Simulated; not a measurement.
## Single-point calculation, with input and output: C$_{6}$H$_{12}$

System: C$_{6}$H$_{12}$ (cis-2-hexene).
Method: HF/aug-cc-pVDZ, RHF.

The geometry comes from this level: PBE0-D4/def2-TZVP.

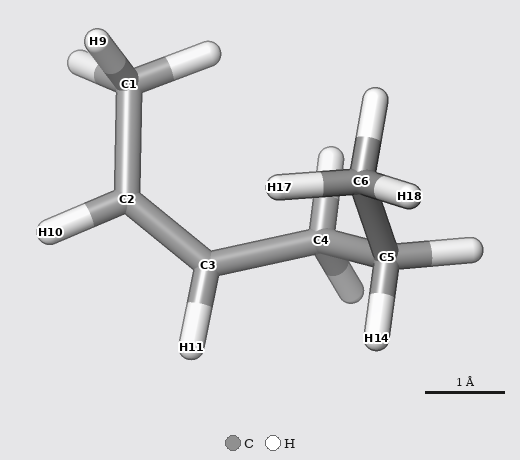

*The input geometry (stick view, seen at a tilt; atoms are numbered from 1 in the order of the input).*

Bond lengths as drawn: C–C 1.33 to 1.53 Å and C–H 1.09 to 1.10 Å.

The input:
```yaml
crystal:
  periodic: [false, false, false]
  atoms:
    - symbol: C
      position_ang: [-1.976330, -1.195200, 0.490500]
    - symbol: C
      position_ang: [-0.700410, -1.141990, 1.260060]
    - symbol: C
      position_ang: [0.515560, -0.869330, 0.794430]
    - symbol: C
      position_ang: [0.908880, -0.538960, -0.607840]
    - symbol: C
      position_ang: [1.408940, 0.899720, -0.755100]
    - symbol: C
      position_ang: [0.322050, 1.933110, -0.517000]
    - symbol: H
      position_ang: [-2.441680, -2.182390, 0.576380]
    - symbol: H
      position_ang: [-1.841300, -0.977900, -0.568860]
    - symbol: H
      position_ang: [-2.697930, -0.475590, 0.890600]
    - symbol: H
      position_ang: [-0.791610, -1.351790, 2.323840]
    - symbol: H
      position_ang: [1.334450, -0.863100, 1.512390]
    - symbol: H
      position_ang: [1.708210, -1.222040, -0.918320]
    - symbol: H
      position_ang: [0.076880, -0.703380, -1.298160]
    - symbol: H
      position_ang: [2.235560, 1.064650, -0.054580]
    - symbol: H
      position_ang: [1.827870, 1.027720, -1.758470]
    - symbol: H
      position_ang: [-0.491480, 1.818570, -1.239470]
    - symbol: H
      position_ang: [-0.107820, 1.828240, 0.482020]
    - symbol: H
      position_ang: [0.710170, 2.949700, -0.612440]
basis:
  gaussian:
    orbitals: aug-cc-pVDZ
total_charge: 0
hamiltonian:
  xc: hf
```

Hardware: 1 thread of Arm Neoverse V2, 24 GiB of memory available, shared host.

Run as:
```bash
dft run in.yaml --threads 1 --pin off --max-ram 3480MiB --events-out events.jsonl --progress --plain --runs-dir runs
```

Log:
```
Functional definition: HF
  name "HF"
  exchange = exact_x
  correlation = 0
2532 factors; their error is unknown
mean field evaluation 1: about -6366.5362 eV, gradient 4.6e1 eV
mean field evaluation 2: about -6371.6829 eV, gradient 2.0e1 eV
mean field evaluation 4: about -6372.7994 eV, gradient 9.5e-1 eV
mean field evaluation 8: about -6372.9604 eV, gradient 5.0e-1 eV
mean field -6372.96103165 eV, -234.2019981648 hartree, gradient 2.8e-5 eV, S^2 0.000000; 0 other end points of the search recorded, 0 dependent functions left out
reference -6372.96103165 eV, -234.2019981648 hartree; 24, 24 occupied and 222, 222 virtual orbitals, 2532 factors
Total energy: -6372.96103165 eV, -234.2019981648 hartree
```

Results in brief:

| quantity | value |
| --- | --- |
| outcome | converged |
| total energy | −234.201998 hartree |
| basis functions | 246 |
| SCF solution under orbital rotations | stable |
| wall time | 6.3 s |
| peak memory | 0.58 GiB |
